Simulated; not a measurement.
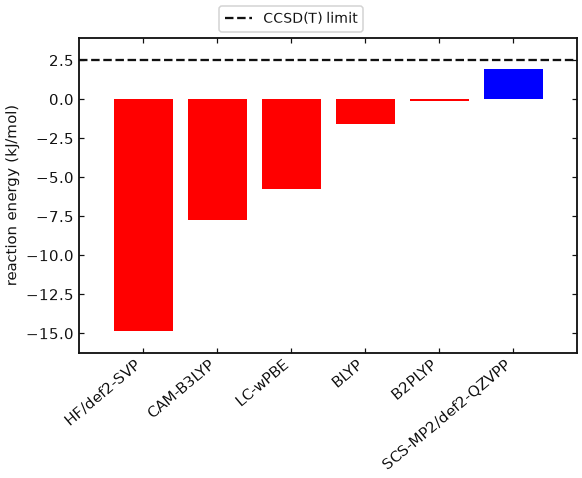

Electronic reaction energy of NbHOClF₃ ([OH][Nb]([F])([F])([F])[Cl]) + H₂O (O) → NbH₂O₂F₃ ([OH][Nb]([OH])([F])([F])[F]) + HCl (Cl) (SMILES in brackets) at several levels (functionals in def2-TZVPP unless a basis is named), isolated molecules at PBE0-D4 triple-zeta geometries, minima by their frequencies, no zero-point or thermal terms. The line is frozen-core CCSD(T) at the basis limit (MP2 extrapolated from triple and quadruple zeta, plus CCSD(T) less MP2 in a smaller set). B2PLYP holds a correlation term that converges slowly with the basis, so part of the distance to the limit is basis error. No dispersion term is added to B2PLYP. The distance of HF/def2-SVP and SCS-MP2/def2-QZVPP to the limit includes basis error. Core potentials past Kr. The limit lies 5.2 kJ/mol from CCSD(T)/def2-TZVPP, so the line itself is uncertain by a part of that.

Question: Which level comes closest to the line (CCSD(T) limit), and which misses most?

Answer: Closest SCS-MP2/def2-QZVPP (1.9 kJ/mol), against 2.5 kJ/mol; farthest HF/def2-SVP (−14.8 kJ/mol).

Question: What do zero-point energy and temperature add?

Answer: Zero-point change −7.1 kJ/mol; at 298.15 K and 1 bar the CCSD(T) limit plus thermal terms gives an enthalpy of reaction of −5.4 and a free energy of −6.2 kJ/mol (harmonic PBE0-D4 modes, ideal gas).

Caveats: outer-core shells are correlated without core-valence functions, which makes the correlated values less sure.
